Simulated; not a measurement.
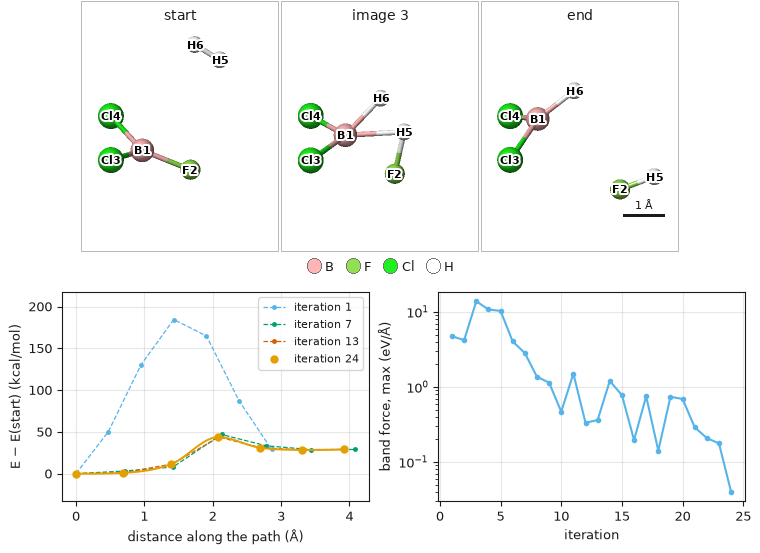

NEB run on BH2Cl2F, made up of BCl2F and H$_{2}$. Images are numbered from 0 (start) to 6 (end). The plot follows the band through its iterations. A ball-and-stick model, seen from a free direction.

All numbers below come from RKS PBE0-D4/def2-SVP. Run with 5 movable images; climbing image.

**How did the profile develop, and is the result final?**

The run is converged, with reservations. The band converged in 24 iterations. The largest component of the band force went from 4.7 to 0.04 eV/Å. The climbing image converged on the top of the path. Its curvatures weren't checked. The largest force component is 0.45 eV/Å at the start and 0.25 eV/Å at the end; unless such forces sit on atoms held in place, that end is no minimum, and the barrier measured from it can be far off. The first iteration put the highest image at 184.5 kcal/mol. The highest point, image 3, lies 43.8 kcal/mol above the start and 14.8 kcal/mol above the end; the end is at +29.0 kcal/mol relative to the start.

Limits of the set-up: the start holds two separate molecules, 3.0 Å apart at their closest, whose relative position is a soft coordinate.

Cost: 2.3 min on 2 threads of Arm Neoverse V2, with other jobs on the host.
